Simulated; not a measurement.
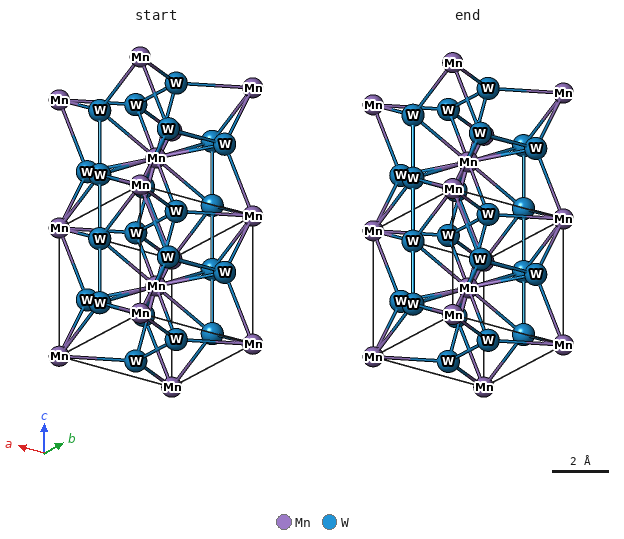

The structure of solid MnW3 (built on the A15_223 type) (coarse preliminary run) before (left) and after (right) a relaxation, at one scale.

A ball-and-stick model of the cell of the calculation, repeated 1 × 1 × 2 with one cell outlined, seen from a free direction.

Case: A15 type (Pm-3n, No. 223).

Computed with an electronic-structure code, DFT PBE, scalar-relativistic, plane waves, PAW.

Input file:
```yaml
crystal:
  lattice:
    - [5.0209439073, 0.0, 0.0]
    - [0.0, 5.0209439073, 0.0]
    - [0.0, 0.0, 5.0209439073]
  atoms:
    - { symbol: Mn, position: [0.0, 0.0, 0.0], spin: 1.34 }
    - { symbol: Mn, position: [0.5, 0.5, 0.5], spin: 1.34 }
    - { symbol: W, position: [0.0, 0.5, 0.25] }
    - { symbol: W, position: [0.0, 0.5, 0.75] }
    - { symbol: W, position: [0.25, 0.0, 0.5] }
    - { symbol: W, position: [0.75, 0.0, 0.5] }
    - { symbol: W, position: [0.5, 0.75, 0.0] }
    - { symbol: W, position: [0.5, 0.25, 0.0] }
basis:
  ecutwfc: 420
kpoints:
  mp_grid: { grid: [4, 4, 4] }
hamiltonian:
  xc: pbe
scf:
  occupations: { method: gaussian, width: 0.1 }
  lower_state_search: "off"
output:
  forces: true
  stress: true
  eigenvalues: true
  populations: true
magnetization:
  spin_polarized: true
relax:
  adjacent_minimum: "off"
  f_tol: 0.04
  max_steps: 70
  cell: { stress_tol: 0.4 }
```

Launched with:
```bash
dft run input.yaml --threads 1 --pin off --max-ram 2560MiB --backend cpu --events-out ev --progress --plain --runs-dir out
```

> Describe what moved and what it gained.

No atom moves by more than 0.005 Å relative to the cell. The volume changes by −5.1 %, with a = b = c 5.021 → 4.934 Å (−1.7 %). Near-neighbour distances that change, for instance: W3–W5 3.075 → 3.021 Å, Mn1–W3 2.807 → 2.758 Å, W3–W4 2.510 → 2.467 Å. The space group stays Pm-3n (No. 223). After 2 accepted moves (4 points after the start) the energy has fallen by 33.5 meV per atom. All forces vanish by symmetry, so only the cell relaxes. Pressure: −12.77 GPa at the start and 0.28 GPa at the end. The line search rejected the trial step at point 1 of the run. The SCF was repeated once at an unchanged geometry on a basis and grid sized afresh for the cell, which shifted the energy by 0.4 meV per atom at most. The run may lie on a higher electronic state than the lowest, so the end point isn't shown to be the ground-state structure. The run took 110 s on 1 thread of Arm Neoverse V1, on a shared host, peak memory 0.5 GiB.
